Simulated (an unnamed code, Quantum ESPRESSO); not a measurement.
# From contact to tunnelling: vacuum gaps between two Al(111) faces, part 3 of 5

How fast does transmission decay with width? The series: vacuum gaps between two Al(111) faces.

Quantum ESPRESSO 7.5; plane-wave DFT, PBE, GBRV ultrasoft pseudopotentials; cross-check by the unnamed code with PAW datasets.

So far. Step 6 (The same in the unnamed code, 4 Å): the unnamed code finds T = 0.333 against pwcond's 0.348. Step 8 (Transmission with pwcond.x, 5 Å): T goes from 0.348 to 0.0742, a factor of 4.7.

### 9. The same in the unnamed code, 5 Å

Level of this step: plane-wave DFT, PBE, unnamed-code PAW (unnamed code).

Input file input.yaml:

```yaml
crystal:
  lattice:
    - [2.856711396, 0.0, 0.0]
    - [1.428355698, 2.4739846402, 0.0]
    - [0.0, 0.0, 44.6524164879]
  atoms:
    - { symbol: Al, position: [0.0, 0.0, 0.0] }
    - { symbol: Al, position: [0.333333333, 0.333333333, 0.0522367046] }
    - { symbol: Al, position: [0.666666667, 0.666666667, 0.1044734091] }
    - { symbol: Al, position: [0.0, 0.0, 0.1567101136] }
    - { symbol: Al, position: [0.333333333, 0.333333333, 0.2089468182] }
    - { symbol: Al, position: [0.666666667, 0.666666667, 0.2611835228] }
    - { symbol: Al, position: [0.0, 0.0, 0.3134202273] }
    - { symbol: Al, position: [0.333333333, 0.333333333, 0.3656569318] }
    - { symbol: Al, position: [0.666666667, 0.666666667, 0.4178936364] }
    - { symbol: Al, position: [0.0, 0.0, 0.5298696591] }
    - { symbol: Al, position: [0.333333333, 0.333333333, 0.5821063636] }
    - { symbol: Al, position: [0.666666667, 0.666666667, 0.6343430682] }
    - { symbol: Al, position: [0.0, 0.0, 0.6865797727] }
    - { symbol: Al, position: [0.333333333, 0.333333333, 0.7388164772] }
    - { symbol: Al, position: [0.666666667, 0.666666667, 0.7910531818] }
    - { symbol: Al, position: [0.0, 0.0, 0.8432898864] }
    - { symbol: Al, position: [0.333333333, 0.333333333, 0.8955265909] }
    - { symbol: Al, position: [0.666666667, 0.666666667, 0.9477632954] }
kpoints:
  mp_grid: { grid: [10, 10, 1] }
hamiltonian:
  xc: pbe
scf:
  occupations: { method: fermi_dirac, width: 0.1 }
  convergence: { dr2_threshold: 1.0e-08 }
output:
  transmission: { leads: [[0, 3]], e_range: [-0.4, 0.4], de: 0.4, kmesh: [16, 16] }
  write_potential: true
  write_density: true
  volumetric_format: npy
```

Run with:

```console
dft run input.yaml --threads 4 --pin off --max-ram 8192MiB --backend cpu --events-out ev --progress --plain --runs-dir out
```

Numbers of over 12 decimals in the logs are rounded to 6 here.

The log of the run:

```text
[...]
Crystal: 18 atoms, lattice volume = 315.579 Å³
Basis set: ecut = 420 eV, 6197 PW (Γ)
Bands: 45, of which v1, the nominal top of the filled ones, is band 27 counted from 1 (26 counted from 0)
Symmetry: 12 space group operations
[...]
k-points: 14 of 100
[...]
k-point 13: bands = [... 23 lower, 5.4870, 5.5246, 5.6659, 5.6768, 5.8346, 5.8892, 5.8906, 6.0400, ... 14 higher]
--- Transmission ---
  basis      : 61 plane waves across, 56 finite elements along
  points     : 30, standing for a mesh of 16 x 16
[...]
channels       : 1.316406e0 a spin
[...]
slowest decay  : 0.0638 /Å at (-0.3750, 0.3125)
  junction   : crystal 0 to crystal 0, -0.47 to 37.19 Å
    transmission   : 6.983433e-2 a spin
[...]
[key lines of the parts left out:]
SCF converged after 8 iterations
Free energy (F): -9674.396410 eV
Fermi energy:    7.333434 eV
```

Wall time 28 s (4 threads of Intel Xeon at 2.50GHz (Skylake/Cascade Lake), shared host); peak memory 0.76 GiB; 81 s of CPU time.

Read from the output:

| Item | Value |
| --- | --- |
| free energy | -9674.3964 eV |
| energy at zero smearing | -9674.2607 eV |
| smearing term TS | 0.2714 eV |
| Fermi energy | 7.333 eV |
| transmission at the Fermi level, one spin | 0.06983 |
| lead channels at the Fermi level, one spin | 1.316 |
| step of the lead's Hamiltonian over a period | 12 meV |

Per spin; mean over the k mesh across the current. Transmission, zone mean against energy, zero at the Fermi level:

| energy (eV) | transmission, zone mean |
| --- | --- |
| -0.400 | 0.0585 |
| 0.000 | 0.0698 |
| 0.400 | 0.0982 |

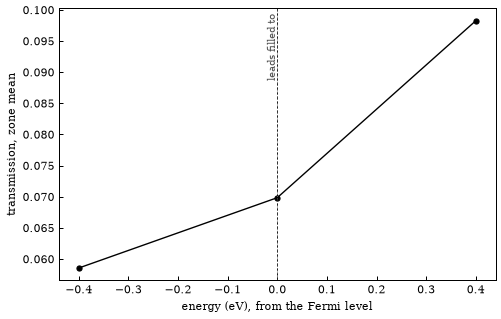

Transmission, zone mean against energy.

The unnamed code finds T = 0.0698 against pwcond's 0.0742.

### 10. SCF with pw.x, 6 Å

Level of this step: plane-wave DFT, PBE, GBRV ultrasoft pseudopotentials (Quantum ESPRESSO 7.5).

Input file j3.scf.in:

```
&control
  prefix = 'j3.scf'
  outdir = './out'
  pseudo_dir = './pseudo'
  calculation = 'scf'
  tprnfor = .true.
/
&system
  ibrav = 0
  nat = 18
  ntyp = 1
  ecutwfc = 40
  ecutrho = 200
  occupations = 'smearing'
  smearing = 'mv'
  degauss = 0.01
/
&electrons
  conv_thr = 1e-07
  mixing_beta = 0.25
  electron_maxstep = 120
  mixing_mode = 'local-TF'
/
ATOMIC_SPECIES
  Al  26.9815  al_pbe_v1.uspp.F.UPF
CELL_PARAMETERS angstrom
  2.85671139599365 0.00000000000000 0.00000000000000
  1.42835569799683 2.47398464021101 0.00000000000000
  0.00000000000000 0.00000000000000 45.65241648794350
ATOMIC_POSITIONS crystal
  Al  0.000000000000 0.000000000000 0.000000000000
  Al  0.333333333000 0.333333333000 0.051092478054
  Al  0.666666667000 0.666666667000 0.102184956108
  Al  0.000000000000 0.000000000000 0.153277434162
  Al  0.333333333000 0.333333333000 0.204369912216
  Al  0.666666667000 0.666666667000 0.255462390270
  Al  0.000000000000 0.000000000000 0.306554868324
  Al  0.333333333000 0.333333333000 0.357647346379
  Al  0.666666667000 0.666666667000 0.408739824433
  Al  0.000000000000 0.000000000000 0.540167697513
  Al  0.333333333000 0.333333333000 0.591260175567
  Al  0.666666667000 0.666666667000 0.642352653621
  Al  0.000000000000 0.000000000000 0.693445131676
  Al  0.333333333000 0.333333333000 0.744537609730
  Al  0.666666667000 0.666666667000 0.795630087784
  Al  0.000000000000 0.000000000000 0.846722565838
  Al  0.333333333000 0.333333333000 0.897815043892
  Al  0.666666667000 0.666666667000 0.948907521946
K_POINTS automatic
  10 10 1 0 0 0
```

Run with:

```console
OMP_NUM_THREADS=1 mpirun -n 4 pw.x -nk 4 -in j3.scf.in > j3.scf.out
```

The log of the run:

```text
[banner, memory and clock lines left out]
Program PWSCF v.7.5 starts
[...]
Message from routine setup:
[...]
number of electrons       =        54.00
     number of Kohn-Sham states=           32
     kinetic-energy cutoff     =      40.0000  Ry
     charge density cutoff     =     200.0000  Ry
[...]
number of k points=    14  Marzari-Vanderbilt smearing, width (Ry)=  0.0100
[...]
Dense  grid:   103565 G-vectors     FFT dimensions: (  25,  25, 400)
[...]
Starting wfcs are   72 randomized atomic wfcs
[...]
estimated scf accuracy    <       1.67559942 Ry
[...]
negative rho (up, down):  4.977E-03 0.000E+00
[...]
estimated scf accuracy    <       1.31772791 Ry
[...]
estimated scf accuracy    <       0.04762006 Ry
[...]
estimated scf accuracy    <       0.28681367 Ry
[...]
estimated scf accuracy    <       0.09051943 Ry
[...]
negative rho (up, down):  3.556E-05 0.000E+00
[...]
estimated scf accuracy    <       0.03111511 Ry
[...]
negative rho (up, down):  3.323E-05 0.000E+00
[...]
estimated scf accuracy    <       0.04949861 Ry
[...]
negative rho (up, down):  1.195E-07 0.000E+00
[...]
estimated scf accuracy    <       0.04093028 Ry
[...]
estimated scf accuracy    <       0.02266241 Ry
[...]
estimated scf accuracy    <       0.00559571 Ry
[...]
estimated scf accuracy    <       0.00328795 Ry
[...]
estimated scf accuracy    <       0.00252669 Ry
[...]
estimated scf accuracy    <       0.00116561 Ry
[...]
estimated scf accuracy    <       0.00049109 Ry
[...]
estimated scf accuracy    <       0.00093887 Ry
[...]
estimated scf accuracy    <       0.00102703 Ry
[...]
estimated scf accuracy    <       0.00103084 Ry
[...]
estimated scf accuracy    <       0.00108052 Ry
[...]
estimated scf accuracy    <       0.00096740 Ry
[...]
estimated scf accuracy    <       0.00077347 Ry
[...]
estimated scf accuracy    <       0.00022451 Ry
[...]
estimated scf accuracy    <       0.00042958 Ry
[...]
estimated scf accuracy    <       0.00008352 Ry
[...]
estimated scf accuracy    <       0.00007696 Ry
[...]
estimated scf accuracy    <       0.00009211 Ry
[...]
estimated scf accuracy    <       0.00023157 Ry
[...]
estimated scf accuracy    <       0.00009477 Ry
[...]
estimated scf accuracy    <       0.00039950 Ry
[...]
estimated scf accuracy    <       0.00021273 Ry
[...]
estimated scf accuracy    <       0.00063032 Ry
[...]
estimated scf accuracy    <       0.00044333 Ry
[...]
estimated scf accuracy    <       0.00037922 Ry
[...]
estimated scf accuracy    <       0.00002586 Ry
[...]
estimated scf accuracy    <       0.00001330 Ry
[...]
estimated scf accuracy    <       0.00000649 Ry
[...]
estimated scf accuracy    <       0.00000055 Ry
[...]
estimated scf accuracy    <       0.00000436 Ry
[...]
estimated scf accuracy    <       0.00000211 Ry
[...]
estimated scf accuracy    <       0.00000025 Ry
[...]
estimated scf accuracy    <       0.00000059 Ry
[...]
estimated scf accuracy    <       0.00000022 Ry
[...]
the Fermi energy is     7.1545 ev
!    total energy              =    -120.65680697 Ry
     estimated scf accuracy    <       0.00000009 Ry
     smearing contrib. (-TS)   =      -0.00078801 Ry
     internal energy E=F+TS    =    -120.65601896 Ry
[...]
one-electron contribution =     -82.31177005 Ry
     hartree contribution      =      66.29431298 Ry
     xc contribution           =     -77.12143776 Ry
     ewald contribution        =     -27.51712414 Ry
     convergence has been achieved in  42 iterations
[...]
Total force =     0.007746     Total SCF correction =     0.000549
[...]
```

Read from the output:

| Quantity | Value |
| --- | --- |
| free energy | -1641.6195 eV |
| Fermi energy | 7.154 eV |

### 11. Transmission with pwcond.x, 6 Å

Input file j3.cond.in:

```
&inputcond
  outdir = './out'
  prefixt = 'j3.scf'
  tran_file = 'j3.cond.dat'
  bdl = 2.4494897419
  bds = 15.9807590483
  ikind = 1
  ewind = 4.0
  epsproj = 1e-05
  nz1 = 7
  energy0 = 0.4
  denergy = -0.4
/
30
  0.00000000 0.00000000 0.00390625
  0.00000000 0.06250000 0.02343750
  0.00000000 0.12500000 0.02343750
  0.00000000 0.18750000 0.02343750
  0.00000000 0.25000000 0.02343750
  0.00000000 0.31250000 0.02343750
  0.00000000 0.37500000 0.02343750
  0.00000000 0.43750000 0.02343750
  0.00000000 0.50000000 0.01171875
  0.06250000 0.12500000 0.02343750
  0.06250000 0.18750000 0.04687500
  0.06250000 0.25000000 0.04687500
  0.06250000 0.31250000 0.04687500
  0.06250000 0.37500000 0.04687500
  0.06250000 0.43750000 0.04687500
  0.06250000 0.50000000 0.04687500
  0.12500000 0.25000000 0.02343750
  0.12500000 0.31250000 0.04687500
  0.12500000 0.37500000 0.04687500
  0.12500000 0.43750000 0.04687500
  0.12500000 0.50000000 0.04687500
  0.12500000 0.56250000 0.02343750
  0.18750000 0.37500000 0.02343750
  0.18750000 0.43750000 0.04687500
  0.18750000 0.50000000 0.04687500
  0.18750000 0.56250000 0.04687500
  0.25000000 0.50000000 0.02343750
  0.25000000 0.56250000 0.04687500
  0.25000000 0.62500000 0.02343750
  0.31250000 0.62500000 0.02343750
3
```

Run with:

```console
OMP_NUM_THREADS=1 mpirun -n 4 pwcond.x -in j3.cond.in > j3.cond.out
```

The log of the run:

```text
[banner, memory and clock lines left out]
Program PWCOND v.7.5 starts
[citation notice left out]

[...]
./out/j3.scf.save/

     IMPORTANT: XC functional enforced from input :
     Exchange-correlation= PBE
                           (   1   4   3   4   0   0   0)
     Any further DFT definition will be discarded
     Please, verify this is what you really want

     Reading collected, re-writing distributed wavefunctions

===== INPUT FILE containing all the regions =====

     GEOMETRY:

     lattice parameter (alat)  =       5.3984  a.u.
[...]
Nchannels of the left tip =            0
 Right moving states:
   k1(2pi/a)   k2(2pi/a)   E-Ef (eV)
 Left moving states:
   k1(2pi/a)   k2(2pi/a)   E-Ef (eV)

 to transmit
          E-Ef(ev), T =    0.0000000   0.0000000
---  E-Ef =   -0.4000000  k =    0.3125000   0.6250000
---  ie =          3  ik =         30
 Nchannels of the left tip =            0
 Right moving states:
   k1(2pi/a)   k2(2pi/a)   E-Ef (eV)
 Left moving states:
   k1(2pi/a)   k2(2pi/a)   E-Ef (eV)

 to transmit
          E-Ef(ev), T =   -0.4000000   0.0000000
   T_tot     0.40000      0.34963E-01
   T_tot     0.00000      0.26191E-01
   T_tot    -0.40000      0.16982E-01

[...]
```

This step gave:

| Quantity | Value |
| --- | --- |
| lead channels at the Fermi level, one spin | 1.363 |
| transmission at the Fermi level, one spin | 0.01310 |
| conductance | 0.01310 G₀ |

Per spin; mean over the k mesh across the current. The transmission, zone mean by energy, zero at the Fermi level:

```
energy (eV)  transmission, zone mean
     -0.400                  0.00849
      0.000                   0.0131
      0.400                   0.0175
```

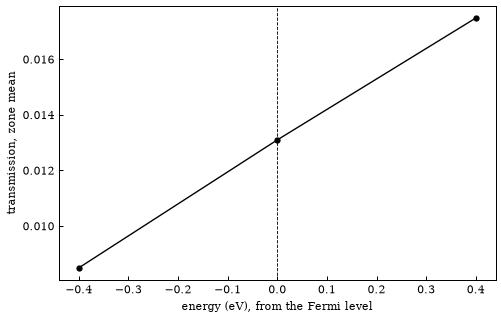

Transmission, zone mean against energy.

T goes from 0.0742 to 0.0131, a factor of 5.7.

### 12. Cross-check with the unnamed code, 6 Å

Level of this step: plane-wave DFT, PBE, unnamed-code PAW (unnamed code).

Input file input.yaml:

```yaml
crystal:
  lattice:
    - [2.856711396, 0.0, 0.0]
    - [1.428355698, 2.4739846402, 0.0]
    - [0.0, 0.0, 45.6524164879]
  atoms:
    - { symbol: Al, position: [0.0, 0.0, 0.0] }
    - { symbol: Al, position: [0.333333333, 0.333333333, 0.0510924781] }
    - { symbol: Al, position: [0.666666667, 0.666666667, 0.1021849561] }
    - { symbol: Al, position: [0.0, 0.0, 0.1532774342] }
    - { symbol: Al, position: [0.333333333, 0.333333333, 0.2043699122] }
    - { symbol: Al, position: [0.666666667, 0.666666667, 0.2554623903] }
    - { symbol: Al, position: [0.0, 0.0, 0.3065548683] }
    - { symbol: Al, position: [0.333333333, 0.333333333, 0.3576473464] }
    - { symbol: Al, position: [0.666666667, 0.666666667, 0.4087398244] }
    - { symbol: Al, position: [0.0, 0.0, 0.5401676975] }
    - { symbol: Al, position: [0.333333333, 0.333333333, 0.5912601756] }
    - { symbol: Al, position: [0.666666667, 0.666666667, 0.6423526536] }
    - { symbol: Al, position: [0.0, 0.0, 0.6934451317] }
    - { symbol: Al, position: [0.333333333, 0.333333333, 0.7445376097] }
    - { symbol: Al, position: [0.666666667, 0.666666667, 0.7956300878] }
    - { symbol: Al, position: [0.0, 0.0, 0.8467225658] }
    - { symbol: Al, position: [0.333333333, 0.333333333, 0.8978150439] }
    - { symbol: Al, position: [0.666666667, 0.666666667, 0.9489075219] }
kpoints:
  mp_grid: { grid: [10, 10, 1] }
hamiltonian:
  xc: pbe
scf:
  occupations: { method: fermi_dirac, width: 0.1 }
  convergence: { dr2_threshold: 1.0e-08 }
output:
  transmission: { leads: [[0, 3]], e_range: [-0.4, 0.4], de: 0.4, kmesh: [16, 16] }
  write_potential: true
  write_density: true
  volumetric_format: npy
```

Run with:

```console
dft run input.yaml --threads 4 --pin off --max-ram 8192MiB --backend cpu --events-out ev --progress --plain --runs-dir out
```

The log of the run:

```text
[...]
Crystal: 18 atoms, lattice volume = 322.647 Å³
Basis set: ecut = 420 eV, 6345 PW (Γ)
Bands: 45, of which v1, the nominal top of the filled ones, is band 27 counted from 1 (26 counted from 0)
Symmetry: 12 space group operations
[...]
k-points: 14 of 100
[...]
k-point 13: bands = [... 23 lower, 5.2415, 5.2830, 5.4220, 5.4323, 5.5869, 5.6441, 5.6452, 5.7962, ... 14 higher]
--- Transmission ---
  basis      : 61 plane waves across, 57 finite elements along
  points     : 30, standing for a mesh of 16 x 16
[...]
channels       : 1.316406e0 a spin
[...]
slowest decay  : 0.0643 /Å at (-0.3750, 0.3125)
  junction   : crystal 0 to crystal 0, -0.47 to 38.19 Å
    transmission   : 1.121225e-2 a spin
[...]
[key lines of the parts left out:]
SCF converged after 6 iterations
Free energy (F): -9674.379453 eV
Fermi energy:    7.086275 eV
```

The job ended after 26 s (4 threads; peak memory 0.79 GiB; 85 s of CPU time).

Numbers from this step:

- free energy: -9674.3795 eV
- energy at zero smearing: -9674.2455 eV
- smearing term TS: 0.2678 eV
- Fermi energy: 7.086 eV
- transmission at the Fermi level, one spin: 0.01121
- lead channels at the Fermi level, one spin: 1.316
- step of the lead's Hamiltonian over a period: 12.4 meV

Per spin; mean over the k mesh across the current. The transmission, zone mean by energy, zero at the Fermi level:

```csv
energy (eV),"transmission, zone mean"
-0.400,0.00816
0.000,0.0112
0.400,0.0170
```

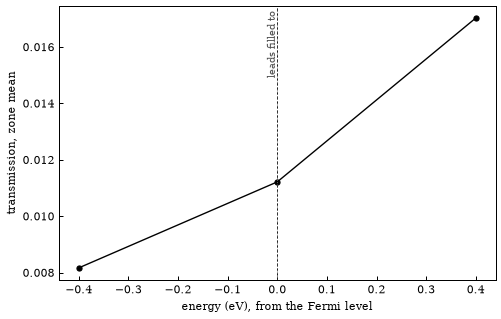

Transmission, zone mean, plotted against energy.

The unnamed code finds T = 0.0112 against pwcond's 0.0131.

### 13. SCF with pw.x, 7 Å

Level of this step: plane-wave DFT, PBE, GBRV ultrasoft pseudopotentials (Quantum ESPRESSO 7.5).

Input file j4.scf.in:

```
&control
  prefix = 'j4.scf'
  outdir = './out'
  pseudo_dir = './pseudo'
  calculation = 'scf'
  tprnfor = .true.
/
&system
  ibrav = 0
  nat = 18
  ntyp = 1
  ecutwfc = 40
  ecutrho = 200
  occupations = 'smearing'
  smearing = 'mv'
  degauss = 0.01
/
&electrons
  conv_thr = 1e-07
  mixing_beta = 0.25
  electron_maxstep = 120
  mixing_mode = 'local-TF'
/
ATOMIC_SPECIES
  Al  26.9815  al_pbe_v1.uspp.F.UPF
CELL_PARAMETERS angstrom
  2.85671139599365 0.00000000000000 0.00000000000000
  1.42835569799683 2.47398464021101 0.00000000000000
  0.00000000000000 0.00000000000000 46.65241648794350
ATOMIC_POSITIONS crystal
  Al  0.000000000000 0.000000000000 0.000000000000
  Al  0.333333333000 0.333333333000 0.049997304815
  Al  0.666666667000 0.666666667000 0.099994609631
  Al  0.000000000000 0.000000000000 0.149991914446
  Al  0.333333333000 0.333333333000 0.199989219262
  Al  0.666666667000 0.666666667000 0.249986524077
  Al  0.000000000000 0.000000000000 0.299983828893
  Al  0.333333333000 0.333333333000 0.349981133708
  Al  0.666666667000 0.666666667000 0.399978438524
  Al  0.000000000000 0.000000000000 0.550024256661
  Al  0.333333333000 0.333333333000 0.600021561476
  Al  0.666666667000 0.666666667000 0.650018866292
  Al  0.000000000000 0.000000000000 0.700016171107
  Al  0.333333333000 0.333333333000 0.750013475923
  Al  0.666666667000 0.666666667000 0.800010780738
  Al  0.000000000000 0.000000000000 0.850008085554
  Al  0.333333333000 0.333333333000 0.900005390369
  Al  0.666666667000 0.666666667000 0.950002695185
K_POINTS automatic
  10 10 1 0 0 0
```

Run with:

```console
OMP_NUM_THREADS=1 mpirun -n 4 pw.x -nk 4 -in j4.scf.in > j4.scf.out
```

The log of the run:

```text
[banner, memory and clock lines left out]
Program PWSCF v.7.5 starts
[...]
Message from routine setup:
[...]
number of electrons       =        54.00
     number of Kohn-Sham states=           32
     kinetic-energy cutoff     =      40.0000  Ry
     charge density cutoff     =     200.0000  Ry
[...]
number of k points=    14  Marzari-Vanderbilt smearing, width (Ry)=  0.0100
[...]
Dense  grid:   105865 G-vectors     FFT dimensions: (  25,  25, 400)
[...]
Starting wfcs are   72 randomized atomic wfcs
[...]
estimated scf accuracy    <       1.66974204 Ry
[...]
negative rho (up, down):  5.671E-03 0.000E+00
[...]
estimated scf accuracy    <       1.32111895 Ry
[...]
negative rho (up, down):  2.904E-05 0.000E+00
[...]
estimated scf accuracy    <       0.04456658 Ry
[...]
estimated scf accuracy    <       0.29339299 Ry
[...]
estimated scf accuracy    <       0.07579117 Ry
[...]
negative rho (up, down):  1.607E-04 0.000E+00
[...]
estimated scf accuracy    <       0.01501727 Ry
[...]
negative rho (up, down):  1.782E-04 0.000E+00
[...]
estimated scf accuracy    <       0.14571289 Ry
[...]
estimated scf accuracy    <       0.17613520 Ry
[...]
estimated scf accuracy    <       0.04707125 Ry
[...]
estimated scf accuracy    <       0.02245423 Ry
[...]
estimated scf accuracy    <       0.00136263 Ry
[...]
estimated scf accuracy    <       0.00513359 Ry
[...]
estimated scf accuracy    <       0.00465235 Ry
[...]
estimated scf accuracy    <       0.00106207 Ry
[...]
estimated scf accuracy    <       0.00010965 Ry
[...]
estimated scf accuracy    <       0.00108282 Ry
[...]
estimated scf accuracy    <       0.00113909 Ry
[...]
estimated scf accuracy    <       0.00095208 Ry
[...]
estimated scf accuracy    <       0.00146640 Ry
[...]
estimated scf accuracy    <       0.00175542 Ry
[...]
estimated scf accuracy    <       0.00237863 Ry
[...]
estimated scf accuracy    <       0.00214230 Ry
[...]
estimated scf accuracy    <       0.00093014 Ry
[...]
estimated scf accuracy    <       0.00012979 Ry
[...]
estimated scf accuracy    <       0.00001544 Ry
[...]
estimated scf accuracy    <       0.00004155 Ry
[...]
estimated scf accuracy    <       0.00001276 Ry
[...]
estimated scf accuracy    <       0.00000080 Ry
[...]
estimated scf accuracy    <       0.00000227 Ry
[...]
estimated scf accuracy    <       0.00001938 Ry
[...]
estimated scf accuracy    <       0.00000014 Ry
[...]
estimated scf accuracy    <       0.00000147 Ry
[...]
the Fermi energy is     6.9168 ev
!    total energy              =    -120.65674708 Ry
     estimated scf accuracy    <       0.00000005 Ry
     smearing contrib. (-TS)   =      -0.00077570 Ry
     internal energy E=F+TS    =    -120.65597138 Ry
[...]
one-electron contribution =    -161.34887594 Ry
     hartree contribution      =     105.34209390 Ry
     xc contribution           =     -77.12157830 Ry
     ewald contribution        =      12.47238895 Ry
     convergence has been achieved in  33 iterations
[...]
Total force =     0.007534     Total SCF correction =     0.000376
[...]
```

This step gave:

```
free energy  : -1641.6187 eV
Fermi energy : 6.917 eV
```

(Part 3 of 5 ends here.)

[Logs are printed without paths, hosts, clocks, repeated set-up lines and the standing remarks that a program may print on its own settings, such as how far it seeks lower states.]

[Hosts, paths, dates, database ids (printed as entryN), source tags and the programs' standing remarks are cut or masked in the printed files.]

[Maps of the electrostatic potential energy from the unnamed code leave out the sawtooth potential of an applied field or a dipole correction, so their vacuum need not be flat; planar profiles and work functions include it.]
